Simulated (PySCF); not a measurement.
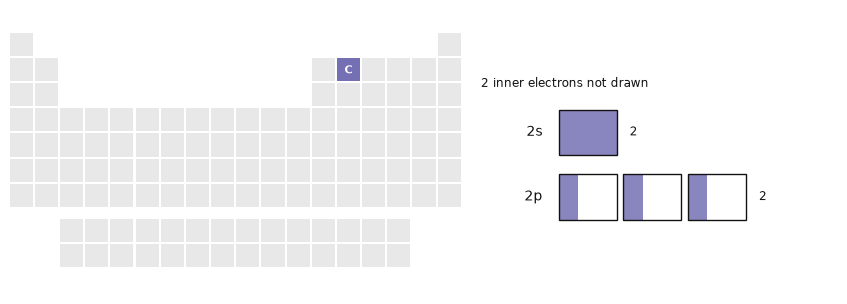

**Figure 1.** Left, the place of carbon in the periodic table; right, the outer shells of the nominal configuration: a box for each of the 2l + 1 orbitals, shaded by the share of the shell that is filled, with the electron count at the right.

## Atomic calculation, with input and output: C

C, configuration 1s2 2s2 2p2, multiplicity 3. Level asked for: unrestricted M06-L, cc-pVDZ, non-relativistic, point nucleus (PySCF).

### Input
```python
from pyscf import gto, scf, dft, mp, cc
import basis_set_exchange as bse
mol = gto.M(atom="C 0 0 0", charge=0, spin=2, symmetry="D2h",
            basis=gto.basis.parse(bse.get_basis("cc-pVDZ", elements=["C"], fmt="nwchem", header=False)))
mf = dft.UKS(mol, xc="M06L")
mf.irrep_nelec = {'Ag': (2, 2), 'B1u': (1, 0), 'B2u': (1, 0)}
mf.kernel()
```

The script is an equivalent of what the driver set up; the driver computed the properties (radii, ⟨L²⟩, response) afterwards. It also set what the script leaves out: max_cycle = 5, guess = 1e. It held the occupations shell by shell, which the script's counts by irreducible representation don't always enforce.

The run was one of a batch that the task file lists, launched with:
```bash
OMP_NUM_THREADS=1 python <driver script> TASK.json OUT
```

### Output (extracts)
```
damping factor = 0
level_shift factor = 0
DIIS = <class 'pyscf.scf.diis.CDIIS'>
diis_start_cycle = 1
diis_space = 10
diis_damp = 0
SCF conv_tol = 1e-09
SCF conv_tol_grad = None
number electrons alpha = 4  beta = 2
irrep_nelec {'Ag': (2, 2), 'B1g': (0, 0), 'B2g': (0, 0), 'B3g': (0, 0), 'B1u': (1, 0), 'B2u': (1, 0), 'B3u': (0, 0)}
XC functionals = M06L
    Y. Zhao and D. G. Truhlar.,  J. Chem. Phys. 125, 194101 (2006)
    Y. Zhao and D. G. Truhlar.,  J. Chem. Phys. 125, 194101 (2006)
    Y. Zhao and D. G. Truhlar.,  Theor. Chem. Acc. 120, 215 (2008)
alpha HOMO (B1u) = 0.0664703684315459  LUMO (B3u) = 0.0786442442417602
  HOMO = 0.0664703684315  LUMO = 0.0786442442418  gap/eV = 0.33127
cycle= 1 E= -37.6466001504702  delta_E= -0.703  |g|= 0.494  |ddm|= 11.2
alpha HOMO (B2u) = -0.422671359588577  LUMO (B3u) = -0.378456740443721
  HOMO = -0.422671359589  LUMO = -0.378456740444  gap/eV = 1.20314
cycle= 2 E= -37.7969179281946  delta_E= -0.15  |g|= 0.228  |ddm|= 2.71
alpha HOMO (B2u) = -0.223629045838232  LUMO (B3u) = -0.175709146589441
  HOMO = -0.223629045838  LUMO = -0.175709146589  gap/eV = 1.30397
cycle= 3 E= -37.8416475827394  delta_E= -0.0447  |g|= 0.0147  |ddm|= 1.17
alpha HOMO (B2u) = -0.23008853438405  LUMO (B3u) = -0.179562160955058
  HOMO = -0.230088534384  LUMO = -0.179562160955  gap/eV = 1.37489
cycle= 4 E= -37.8417903387136  delta_E= -0.000143  |g|= 0.0065  |ddm|= 0.111
alpha HOMO (B2u) = -0.227772992773616  LUMO (B3u) = -0.177804314246681
  HOMO = -0.227772992774  LUMO = -0.177804314247  gap/eV = 1.35972
cycle= 5 E= -37.8418233867419  delta_E= -3.3e-05  |g|= 0.000237  |ddm|= 0.0318
SCF not converged.
SCF energy = -37.8418233867419 after 5 cycles  <S^2> = 2.0049865  2S+1 = 3.0033225
```

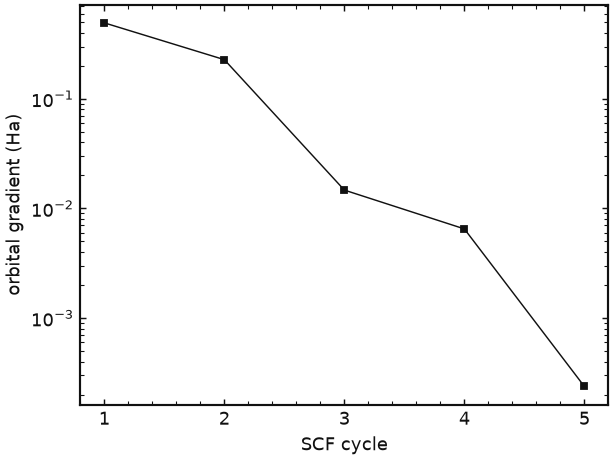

**Figure 2.** Convergence: orbital gradient against the SCF cycle. The residual is still falling at the last step (down to 2.4 × 10⁻⁴), so the run was stopped before it reached the threshold. It goes from 0.49 to 0.00024 in 5 steps.

### Outcome

```tsv
quantity	value
outcome	not converged
total energy	−37.841823 hartree
kinetic energy	37.659942 hartree
⟨S²⟩	2.005
⟨L²⟩	2.01
SCF iterations	5
hardware	1 thread of Intel Xeon, 7 GiB of memory available, shared host
```

### Diagnosis

This input holds a deliberate fault: too few SCF iterations. The run did not meet its convergence test in 5 iterations, so its last values are not results.

The PySCF run behind this lasted 0.14 s of wall time on one thread of Intel Xeon Platinum 8488C. The machine was shared with other jobs, which can slow a run.
